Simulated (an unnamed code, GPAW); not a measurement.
**propane-1,3-diamine between two Pd chains: relaxation, then transmission at several levels**

Wanted: T(E) of propane-1,3-diamine between two Pd chains at a relaxed geometry in two programs, beside the unrelaxed structure.

Calculated with GPAW 26.7.0 and the unnamed code; unnamed-code plane waves; relaxation of the junction with the lead ends held; PAW set soft_1, in the first sound run; inputs show where later runs differ.

## (1) Set-up

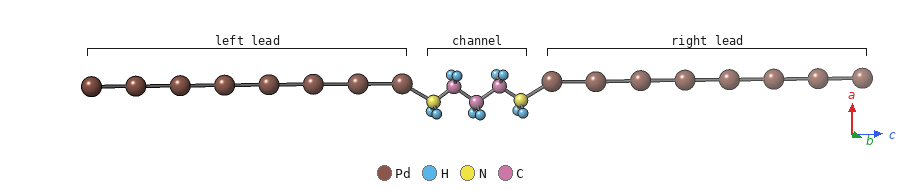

The cell as given, from the side, with the c axis across the page (palladium brown, hydrogen blue, nitrogen yellow, carbon pink).

The cell holds 31 atoms: 16 Pd, 10 H, 2 N and 3 C. Its edges and angles: a = 9.980 Å, b = 9.000 Å, c = 45.945 Å, α = 90.0°, β = 90.0°, γ = 90.0°. Regions: left lead, 8 atoms (8 Pd); channel, 15 atoms (10 H, 2 N and 3 C); right lead, 8 atoms (8 Pd). Vacuum lies along a and b. The structure is stacked along c, and the current runs across the ab planes.

## (2) Relaxing the atoms

Transmission follows bond lengths closely, so the atoms between the held lead ends are relaxed first, from a slightly shaken start that lets symmetry break.

The input, input.yaml:

```yaml
crystal:
  lattice:
    - [9.9799215325, 0.0, 0.0]
    - [0.0, 9.0, 0.0]
    - [0.0, 0.0, 45.9452029616]
  atoms:
    - { symbol: Pd, position: [0.5, 0.5, 0.0272063223] }
    - { symbol: Pd, position: [0.5, 0.5, 0.0816189669] }
    - { symbol: Pd, position: [0.5, 0.5, 0.1360316115] }
    - { symbol: Pd, position: [0.5, 0.5, 0.1904442561] }
    - { symbol: Pd, position: [0.5, 0.5, 0.2448569007] }
    - { symbol: Pd, position: [0.5, 0.5, 0.2992695453] }
    - { symbol: Pd, position: [0.4988117102, 0.5008797163, 0.3540786154] }
    - { symbol: Pd, position: [0.497077653, 0.5025588808, 0.4082613752] }
    - { symbol: H, position: [0.3368323744, 0.4104431318, 0.447046898] }
    - { symbol: H, position: [0.3316593979, 0.5963838564, 0.4470733225] }
    - { symbol: "N", position: [0.3941559043, 0.5022000374, 0.4466044506] }
    - { symbol: H, position: [0.5377643405, 0.4039547962, 0.4719501249] }
    - { symbol: H, position: [0.5422602774, 0.5960205462, 0.4720528913] }
    - { symbol: C, position: [0.4781817641, 0.5003218851, 0.4715924691] }
    - { symbol: H, position: [0.3248464441, 0.3974006612, 0.4991702311] }
    - { symbol: H, position: [0.3246109081, 0.6009657729, 0.5004119134] }
    - { symbol: C, position: [0.3891779563, 0.4976311136, 0.4994597374] }
    - { symbol: C, position: [0.4783952372, 0.5031215508, 0.5274012612] }
    - { symbol: H, position: [0.5450944673, 0.5990796765, 0.5286497449] }
    - { symbol: H, position: [0.5369799081, 0.3948671031, 0.5275380729] }
    - { symbol: "N", position: [0.3978728455, 0.4986311264, 0.5539639771] }
    - { symbol: H, position: [0.3309507295, 0.5862658439, 0.553243883] }
    - { symbol: H, position: [0.3370075481, 0.4118565646, 0.5532461195] }
    - { symbol: Pd, position: [0.5005444513, 0.4978414305, 0.5919182636] }
    - { symbol: Pd, position: [0.4966503853, 0.4998448188, 0.6458373983] }
    - { symbol: Pd, position: [0.5, 0.5, 0.7007304547] }
    - { symbol: Pd, position: [0.5, 0.5, 0.7551430993] }
    - { symbol: Pd, position: [0.5, 0.5, 0.8095557439] }
    - { symbol: Pd, position: [0.5, 0.5, 0.8639683885] }
    - { symbol: Pd, position: [0.5, 0.5, 0.9183810331] }
    - { symbol: Pd, position: [0.5, 0.5, 0.9727936777] }
kpoints:
  mp_grid: { grid: [1, 1, 2] }
hamiltonian:
  xc: pbe
  pseudopotentials: { kind: paw, paw: { folder: soft_1 } }
scf:
  occupations: { method: fermi_dirac, width: 0.1 }
relax:
  f_tol: 0.03
  max_steps: 80
  constraints: [{ sites: [0, 1, 2, 3, 4, 5, 25, 26, 27, 28, 29, 30] }]
```

Started as:

```sh
> dft run input.yaml --threads 4 --pin off --max-ram 8192MiB --backend cpu --events-out ev --progress --plain --runs-dir out
```

Numbers of over 12 decimals in the logs are rounded to 6 here.

Output:

```text
Engine: dft, aarch64-unknown-linux-gnu
Pseudopotentials: kind: paw
Pseudopotential: Pd, paw, valence charge 18, recommended cutoff 420 eV (normal), soft_1/Pd.paw
Pseudopotential: H, paw, valence charge 1, recommended cutoff 420 eV (normal), soft_1/H.paw
Pseudopotential: N, paw, valence charge 5, recommended cutoff 420 eV (normal), soft_1/N.paw
Pseudopotential: C, paw, valence charge 4, recommended cutoff 420 eV (normal), soft_1/C.paw
Functional definition: PBE
  parameter kappa = 0.804
  parameter beta = 0.066725
  exchange = pbe_x(kappa = kappa, mu = beta*pi^2/3)
  correlation = pbe_c(beta = beta)
Crystal: 31 atoms, lattice volume = 4126.766 Å³
Basis set: ecut = 420 eV, 80679 PW (Γ), exchange–correlation on 144×128×640 points (8 copies of the dense FFT grid, shifted against one another)
Bands: 192, of which v1, the nominal top of the filled ones, is band 160 counted from 1 (159 counted from 0)
Symmetry: 1 space group operations
Space group: P1 (ITA 1), of the structure as read, at distance tolerance 1.6e-4 Å
k-points: 2
Non-local potential: Pd, projectors of the file, l = 0: 2, l = 1: 2, l = 2: 2, l = 3: 1
Non-local potential: H, projectors of the file, l = 0: 2, l = 1: 1
Non-local potential: N, projectors of the file, l = 0: 2, l = 1: 2, l = 2: 1
Non-local potential: C, projectors of the file, l = 0: 2, l = 1: 2, l = 2: 1
PAW form: soft (Blöchl's): semilocal exchange-correlation on the pseudo side does not see the compensation charge
PAW one-centre angular grid: Pd, 590 points (default); XC on 64 Gauss nodes
PAW one-centre angular grid: H, 110 points (default); XC on 64 Gauss nodes
PAW one-centre angular grid: N, 110 points (default); XC on 64 Gauss nodes
PAW one-centre angular grid: C, 110 points (default); XC on 64 Gauss nodes
Initial density: superposition of atomic densities (neutral atoms: chi_scale 0, normalization atom)
Initial wavefunctions: pseudopotential atomic-orbital guess
Functional: x = pbe(κ = 0.804, μ = 0.219515), c = pbe(β = 0.066725)
SCF iter   1: F=—  HF=-113231.385034 eV  |F-HF|=—  |Δ(HF+E_count)|=         —  Δρ=4.58e-2  dr2=1.12e2  ethr=3.10e-3  ⟨swp⟩=13.5  Hψ=2115  notcnv=0
preconditioner: auto → LDOS  [metal: Δε(μ)=0.119 eV  Ē_g=4.260 eV  σ=0.100 eV  W_gap=0.28  n_scr=398 (ndim 8)  ℏωp=7.8 eV  f_vac=0.799  D(μ)=34.52/eV (n_scr^D=120)  β→1.0]
SCF iter   2: F=—  HF=-113216.016411 eV  |F-HF|=—  |Δ(HF+E_count)|=    1.54e1  Δρ=3.53e-2  dr2=4.40e1  ethr=3.10e-3  ⟨swp⟩=11.0  Hψ=1676  notcnv=0  defer=2
SCF iter   3: F=—  HF=-113210.222156 eV  |F-HF|=—  |Δ(HF+E_count)|=    5.79e0  Δρ=1.21e-2  dr2=8.06e0  ethr=3.10e-3  ⟨swp⟩=5.5  Hψ=1075  notcnv=0  defer=14
SCF iter   4: F=—  HF=-113209.149818 eV  |F-HF|=—  |Δ(HF+E_count)|=    1.07e0  Δρ=3.55e-3  dr2=8.44e-1  ethr=2.52e-3  ⟨swp⟩=3.0  Hψ=670  notcnv=0  defer=14
SCF iter   5: F=—  HF=-113209.039835 eV  |F-HF|=—  |Δ(HF+E_count)|=   1.10e-1  Δρ=1.18e-3  dr2=1.32e-1  ethr=2.64e-4  ⟨swp⟩=3.0  Hψ=613  notcnv=0  defer=14
SCF iter   6: F=—  HF=-113209.047127 eV  |F-HF|=—  |Δ(HF+E_count)|=   7.29e-3  Δρ=6.71e-4  dr2=3.04e-2  ethr=4.12e-5  ⟨swp⟩=2.0  Hψ=568  notcnv=0  defer=17
SCF iter   7: F=—  HF=-113209.044623 eV  |F-HF|=—  |Δ(HF+E_count)|=   2.50e-3  Δρ=3.43e-4  dr2=9.73e-3  ethr=9.51e-6  ⟨swp⟩=2.0  Hψ=477  notcnv=0  defer=17
SCF iter   8: F=—  HF=-113209.046004 eV  |F-HF|=—  |Δ(HF+E_count)|=   1.38e-3  Δρ=2.17e-4  dr2=3.94e-3  ethr=3.04e-6  ⟨swp⟩=1.0  Hψ=358  notcnv=0  defer=17
SCF iter   9: F=—  HF=-113209.045870 eV  |F-HF|=—  |Δ(HF+E_count)|=   1.34e-4  Δρ=9.73e-5  dr2=6.59e-4  ethr=1.23e-6  ⟨swp⟩=2.0  Hψ=372  notcnv=0  defer=17
SCF iter  10: F=—  HF=-113209.045896 eV  |F-HF|=—  |Δ(HF+E_count)|=   2.64e-5  Δρ=4.55e-5  dr2=1.81e-4  ethr=2.06e-7  ⟨swp⟩=2.0  Hψ=495  notcnv=0  defer=17
SCF iter  11: F=—  HF=-113209.045924 eV  |F-HF|=—  |Δ(HF+E_count)|=   2.79e-5  Δρ=2.45e-5  dr2=4.67e-5  ethr=5.66e-8  ⟨swp⟩=2.0  Hψ=429  notcnv=0  defer=17
SCF iter  12: F=-113209.045914 eV  HF=-113209.045928 eV  |F-HF|=1.42e-5  |Δ(HF+E_count)|=   4.05e-6  Δρ=1.59e-5  dr2=1.70e-5  ethr=7.03e-9  ⟨swp⟩=4.5  Hψ=1222  notcnv=0
SCF 1 converged in 12 iterations: F = -113209.045914 eV  dr2 = 1.70e-5
  greatest PAW one-centre occupation: 1.000 electrons in one spin orbital (limit 2), on the Pd atom at site 23 (counted from 0), in its partial waves of l = 0
relax step   1: F+E_penalty+E_count = -113209.04591390 eV  Δ(F+E_penalty+E_count) = +0.000e0 eV  max|allowed force component| = 2.176e0 eV/Å  Δτ_max = 0.0000 Å  (12 SCF iters, dr2 threshold 2.25e-5 eV, accepted)
Initial density: handed on by an earlier stage of this run
Initial wavefunctions: those handed on with the density
iter 1 solved again at ethr=6.63e-4 eV; its pass at ethr=3.10e-3 eV (dr2=2.12e0 eV) is discarded
SCF iter   1: F=—  HF=-113209.623453 eV  |F-HF|=—  |Δ(HF+E_count)|=         —  Δρ=5.77e-3  dr2=2.09e0  ethr=6.63e-4  ⟨swp⟩=1.0  Hψ=1435  notcnv=0  defer=23
preconditioner: auto → LDOS  [metal: Δε(μ)=0.071 eV  Ē_g=4.868 eV  σ=0.100 eV  W_gap=0.17  n_scr=398 (ndim 8)  ℏωp=7.9 eV  f_vac=0.791  D(μ)=49.64/eV (n_scr^D=220)  β→1.0]
SCF iter   2: F=—  HF=-113209.593039 eV  |F-HF|=—  |Δ(HF+E_count)|=   3.04e-2  Δρ=2.04e-3  dr2=2.35e-1  ethr=6.52e-4  ⟨swp⟩=3.0  Hψ=590  notcnv=0  defer=23
SCF iter   3: F=—  HF=-113209.558280 eV  |F-HF|=—  |Δ(HF+E_count)|=   3.48e-2  Δρ=1.18e-3  dr2=9.54e-2  ethr=7.34e-5  ⟨swp⟩=3.0  Hψ=672  notcnv=0  defer=23
SCF iter   4: F=—  HF=-113209.546439 eV  |F-HF|=—  |Δ(HF+E_count)|=   1.18e-2  Δρ=4.45e-4  dr2=1.36e-2  ethr=2.98e-5  ⟨swp⟩=3.0  Hψ=730  notcnv=0  defer=25
SCF iter   5: F=—  HF=-113209.545202 eV  |F-HF|=—  |Δ(HF+E_count)|=   1.24e-3  Δρ=2.22e-4  dr2=5.15e-3  ethr=4.26e-6  ⟨swp⟩=2.0  Hψ=530  notcnv=0  defer=25
SCF iter   6: F=—  HF=-113209.545220 eV  |F-HF|=—  |Δ(HF+E_count)|=   1.83e-5  Δρ=1.28e-4  dr2=1.36e-3  ethr=1.61e-6  ⟨swp⟩=1.0  Hψ=356  notcnv=0  defer=25
SCF iter   7: F=—  HF=-113209.545179 eV  |F-HF|=—  |Δ(HF+E_count)|=   4.12e-5  Δρ=4.32e-5  dr2=1.66e-4  ethr=4.25e-7  ⟨swp⟩=2.0  Hψ=372  notcnv=0  defer=25
SCF iter   8: F=-113209.545218 eV  HF=-113209.545234 eV  |F-HF|=1.61e-5  |Δ(HF+E_count)|=   5.53e-5  Δρ=2.31e-5  dr2=4.00e-5  ethr=3.13e-8  ⟨swp⟩=3.0  Hψ=1211  notcnv=0
SCF 2 converged in 8 iterations: F = -113209.545218 eV  dr2 = 4.00e-5
relax step   2: F+E_penalty+E_count = -113209.54521827 eV  Δ(F+E_penalty+E_count) = -4.993e-1 eV  max|allowed force component| = 1.195e0 eV/Å  Δτ_max = 0.1357 Å  (8 SCF iters, dr2 threshold 1.00e-4 eV, accepted)
iter 1 solved again at ethr=2.42e-4 eV; its pass at ethr=3.10e-3 eV (dr2=7.73e-1 eV) is discarded
[...]
relax step   4: F+E_penalty+E_count = -113209.75252738 eV  Δ(F+E_penalty+E_count) = -5.319e-2 eV  max|allowed force component| = 1.707e-1 eV/Å  Δτ_max = 0.2000 Å  (10 SCF iters, dr2 threshold 2.16e-6 eV, accepted)
[...]
relax step   5: F+E_penalty+E_count = -113209.80283732 eV  Δ(F+E_penalty+E_count) = -5.031e-2 eV  max|allowed force component| = 7.344e-2 eV/Å  Δτ_max = 0.1949 Å  (10 SCF iters, dr2 threshold 1.82e-6 eV, accepted)
[...]
relax step   6: F+E_penalty+E_count = -113209.83764141 eV  Δ(F+E_penalty+E_count) = -3.480e-2 eV  max|allowed force component| = 7.502e-2 eV/Å  Δτ_max = 0.1989 Å  (11 SCF iters, dr2 threshold 9.98e-7 eV, accepted)
[...]
relax step   7: F+E_penalty+E_count = -113209.84651653 eV  Δ(F+E_penalty+E_count) = -8.875e-3 eV  max|allowed force component| = 3.238e-1 eV/Å  Δτ_max = 0.2000 Å  (12 SCF iters, dr2 threshold 1.04e-6 eV, accepted)
[...]
relax step   8: F+E_penalty+E_count = -113209.85818831 eV  Δ(F+E_penalty+E_count) = -1.167e-2 eV  max|allowed force component| = 2.037e-2 eV/Å  Δτ_max = 0.0309 Å  (6 SCF iters, dr2 threshold 1.00e-4 eV, accepted)
iter 1 solved again at ethr=2.49e-8 eV; its pass at ethr=3.10e-3 eV (dr2=7.96e-5 eV) is discarded
SCF iter   1: F=—  HF=-113209.857846 eV  |F-HF|=—  |Δ(HF+E_count)|=         —  Δρ=3.01e-5  dr2=7.96e-5  ethr=2.49e-8  ⟨swp⟩=1.0  Hψ=1026  notcnv=0  defer=20
preconditioner: auto → LDOS  [metal: Δε(μ)=0.099 eV  Ē_g=4.812 eV  σ=0.100 eV  W_gap=0.23  n_scr=398 (ndim 8)  ℏωp=7.9 eV  f_vac=0.790  D(μ)=52.21/eV (n_scr^D=242)  β→1.0]
SCF iter   2: F=—  HF=-113209.858257 eV  |F-HF|=—  |Δ(HF+E_count)|=   4.12e-4  Δρ=1.98e-5  dr2=3.82e-5  ethr=2.49e-8  ⟨swp⟩=1.0  Hψ=358  notcnv=0  defer=20
SCF iter   3: F=—  HF=-113209.858260 eV  |F-HF|=—  |Δ(HF+E_count)|=   2.78e-6  Δρ=1.88e-5  dr2=1.90e-5  ethr=1.19e-8  ⟨swp⟩=2.5  Hψ=539  notcnv=0  defer=20
SCF iter   4: F=—  HF=-113209.858257 eV  |F-HF|=—  |Δ(HF+E_count)|=   2.93e-6  Δρ=3.10e-6  dr2=1.01e-6  ethr=5.93e-9  ⟨swp⟩=2.0  Hψ=555  notcnv=0  defer=20
SCF iter   5: F=—  HF=-113209.858257 eV  |F-HF|=—  |Δ(HF+E_count)|=   8.13e-9  Δρ=1.96e-6  dr2=3.10e-7  ethr=3.17e-10  ⟨swp⟩=2.0  Hψ=574  notcnv=0  defer=20
SCF iter   6: F=—  HF=-113209.858257 eV  |F-HF|=—  |Δ(HF+E_count)|=   1.57e-9  Δρ=1.21e-6  dr2=1.27e-7  ethr=3.13e-11  ⟨swp⟩=4.0  Hψ=1194  notcnv=0
SCF iter   7: F=-113209.858257 eV  HF=-113209.858257 eV  |F-HF|=1.58e-8  |Δ(HF+E_count)|=   7.38e-9  Δρ=5.33e-7  dr2=2.60e-8  ethr=3.13e-11  ⟨swp⟩=4.0  Hψ=931  notcnv=0
smearing: bands 159 to 160 share 1.917 electrons (they would hold 2.000 with every lower band full and every higher one empty; bands counted from 0; each is filled to between 0.4556 and 0.4985 of a full level; at each k-point the levels lie within 1.7e-2 eV, against a smearing width of 0.1000 eV). The entropy term TS of this state is 1.6627 eV
SCF 9 converged in 7 iterations: F = -113209.858257 eV  dr2 = 2.60e-8
relax step   9: F+E_penalty+E_count = -113209.85825730 eV  Δ(F+E_penalty+E_count) = -6.898e-5 eV  max|allowed force component| = 2.059e-2 eV/Å  Δτ_max = 0.0000 Å  (7 SCF iters, accepted)
SCF converged after 7 iterations
Free energy (F): -113209.858257 eV
Harris-Foulkes:  -113209.858257 eV  (|F-HF|=1.58e-8)
Internal energy: -113208.195532 eV  (E = F + TS)
E sigma→0 (E₀):  -113209.026895 eV
Entropy (-TS):   -1.662725 eV (-53.636 meV/atom)
Fermi energy:    -3.243308 eV
--- Per-component energies (eV) ---
  E_band       = -8898.091070
  E_kinetic    = 7868.852425
  E_local      = -111152.001729  (includes V_loc(G=0)·N_el)
  E_nonlocal   = 6117.849872
  E_hartree    = 49204.289946
  E_xc         = -2516.147512
  E_vxc        = -3170.703619  (∫ρ·V_xc dr)
  E_paw        = -61579.202099  (= ΣΔE_a)
  E_vpaw       = -6970.661558  (= ΣTr[D̂ρ^β])
  E_aug_tail   = -0.005251  (compensation charges beyond the density's cutoff)
  E_ewald      = -1151.831184
  E_smearing   = -1.662725  (= −TS)
  E_closure    = -0.000000  (closes the sum)
  Σ components = -113209.858257   (vs F -113209.858257, Δ=0.00e0)
--- Forces (eV/Å), atoms counted from 1 ---
  atom   1  Pd     0.00217585    -0.00000646    -0.00634120
  atom   2  Pd    -0.00126168    -0.00000045    -0.00392775
  atom   3  Pd    -0.00213699     0.00000096     0.03550412
  atom   4  Pd    -0.01381021     0.00001868    -0.06056126
  atom   5  Pd    -0.05309929     0.00008946     0.08783176
  atom   6  Pd     0.07885620    -0.00010814    -0.03188227
  atom   7  Pd     0.00305670     0.00006939     0.00530469
  atom   8  Pd    -0.00493634    -0.00050539    -0.01076183
  atom   9  H     -0.00761879    -0.00727586    -0.00648559
  atom  10  H     -0.00711636     0.00666434    -0.00671454
  atom  11  N      0.00467935     0.00017283     0.01978182
  atom  12  H      0.00046495    -0.00777297    -0.00642208
  atom  13  H      0.00067575     0.00717728    -0.00681599
  atom  14  C     -0.00917491    -0.00008814     0.01946570
  atom  15  H      0.00371562     0.00192216    -0.00012517
  atom  16  H      0.00382639    -0.00152604    -0.00001479
  atom  17  C      0.01268463    -0.00028827     0.00065097
  atom  18  C     -0.00856530     0.00094192    -0.02059365
  atom  19  H      0.00018654     0.00735680     0.00599944
  atom  20  H     -0.00010148    -0.00646593     0.00633345
  atom  21  N      0.00446157     0.00024901    -0.01811025
  atom  22  H     -0.00780765     0.00764923     0.00620020
  atom  23  H     -0.00765056    -0.00726245     0.00672686
  atom  24  Pd    -0.00654672     0.00056091     0.00898479
  atom  25  Pd     0.00416251    -0.00070173    -0.00428558
  atom  26  Pd     0.07942440    -0.00130131     0.03310720
  atom  27  Pd    -0.05314865     0.00032957    -0.08794357
  atom  28  Pd    -0.01407574     0.00006670     0.06014971
  atom  29  Pd    -0.00219043     0.00003189    -0.03531830
  atom  30  Pd    -0.00127984     0.00001843     0.00389241
  atom  31  Pd     0.00215806    -0.00001250     0.00637112
  max |Σ_I F_I| component: 7.58e-6 eV/Å
--- Relaxed structure (9 steps of the walk, 9 accepted, 0 SCFs on fresh bases) ---
  F+E_penalty+E_count = -113209.85825730 eV   max|allowed force component| = 2.059e-2 eV/Å
  atoms:
    - { symbol: Pd, position: [0.5, 0.5, 0.027206] }
    - { symbol: Pd, position: [0.5, 0.5, 0.081619] }
    - { symbol: Pd, position: [0.5, 0.5, 0.136032] }
    - { symbol: Pd, position: [0.5, 0.5, 0.190444] }
    - { symbol: Pd, position: [0.5, 0.5, 0.244857] }
    - { symbol: Pd, position: [0.5, 0.5, 0.299270] }
    - { symbol: Pd, position: [0.393120, 0.500191, 0.348097] }
    - { symbol: Pd, position: [0.481913, 0.500087, 0.399658] }
    - { symbol: H, position: [0.342242, 0.410104, 0.444386] }
    - { symbol: H, position: [0.343609, 0.591853, 0.444468] }
    - { symbol: N, position: [0.404586, 0.500405, 0.444609] }
    - { symbol: H, position: [0.550846, 0.400830, 0.471037] }
    - { symbol: H, position: [0.552216, 0.596732, 0.471140] }
    - { symbol: C, position: [0.486006, 0.499334, 0.471808] }
    - { symbol: H, position: [0.335221, 0.402036, 0.500020] }
    - { symbol: H, position: [0.336661, 0.598533, 0.500124] }
    - { symbol: C, position: [0.402073, 0.499688, 0.500063] }
    - { symbol: C, position: [0.486156, 0.498554, 0.528297] }
    - { symbol: H, position: [0.552552, 0.595785, 0.529030] }
    - { symbol: H, position: [0.550816, 0.399881, 0.528973] }
    - { symbol: N, position: [0.404862, 0.499247, 0.555512] }
    - { symbol: H, position: [0.343937, 0.590731, 0.555723] }
    - { symbol: H, position: [0.342472, 0.408984, 0.555696] }
    - { symbol: Pd, position: [0.482298, 0.498565, 0.600448] }
    - { symbol: Pd, position: [0.392802, 0.501139, 0.651944] }
    - { symbol: Pd, position: [0.5, 0.5, 0.700730] }
    - { symbol: Pd, position: [0.5, 0.5, 0.755143] }
    - { symbol: Pd, position: [0.5, 0.5, 0.809556] }
    - { symbol: Pd, position: [0.5, 0.5, 0.863968] }
    - { symbol: Pd, position: [0.5, 0.5, 0.918381] }
    - { symbol: Pd, position: [0.5, 0.5, 0.972794] }
```

It took 4.6 min on 4 threads of Arm Neoverse V1, shared host; peak memory 6.7 GiB.

Relaxation path:

```csv
step,energy less that of the first step (eV),largest force component (eV/Å)
1,0.0000,2.1755
2,-0.4993,1.1947
3,-0.6534,0.1860
4,-0.7066,0.1707
5,-0.7569,0.0734
6,-0.7917,0.0750
7,-0.8006,0.3238
8,-0.8123,0.0204
9,-0.8123,0.0206
```

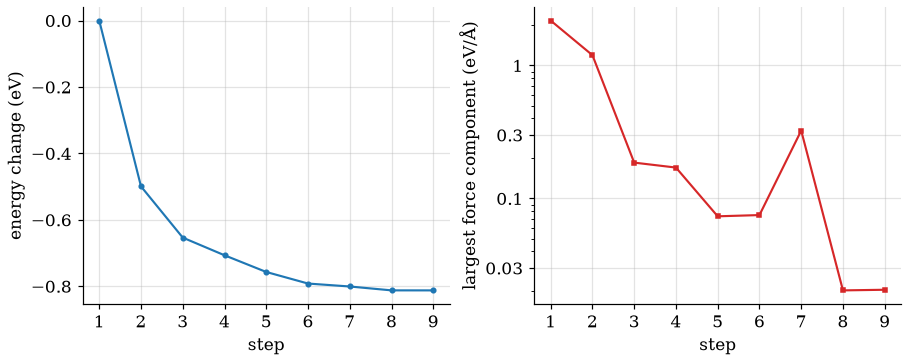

Energy and largest force along the relaxation.

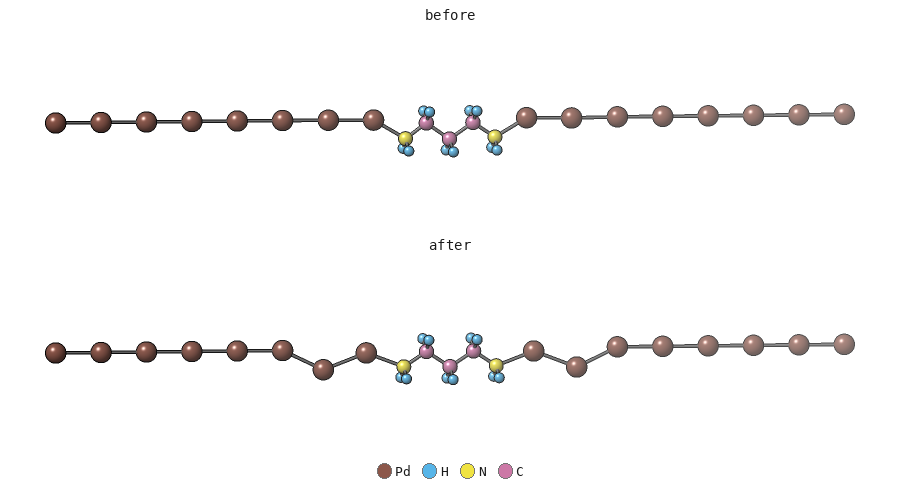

The structure before and after the relaxation, drawn at the same scale.

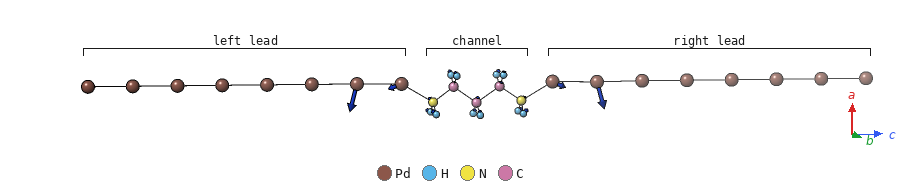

Displacements in the relaxation, exaggerated; the longest in the cell stands for 1.09 Å.

The atoms that moved most (Å):

```csv
atom,dx,dy,dz,length
Pd7,-1.055,-0.006,-0.275,1.090
Pd25,-1.036,0.012,0.281,1.074
Pd24,-0.182,0.007,0.392,0.432
Pd8,-0.151,-0.022,-0.395,0.424
H22,0.130,0.040,0.114,0.177
H10,0.119,-0.041,-0.120,0.174
H20,0.138,0.045,0.066,0.160
H12,0.131,-0.028,-0.042,0.140
```

Numbers from this step:

```yaml
free_energy: -113209.8583 eV
smearing_term_ts: 1.663 eV
symmetry_operations: 1
```

The relaxation lowered the energy of the cell by 0.812 eV.

[end of part 1 of 5]

[Logs are printed without paths, hosts, clocks, repeated set-up lines and the standing remarks that a program may print on its own settings, such as how far it seeks lower states.]

[Hosts, paths, dates, database ids (printed as entryN), source tags and the programs' standing remarks are cut or masked in the printed files.]
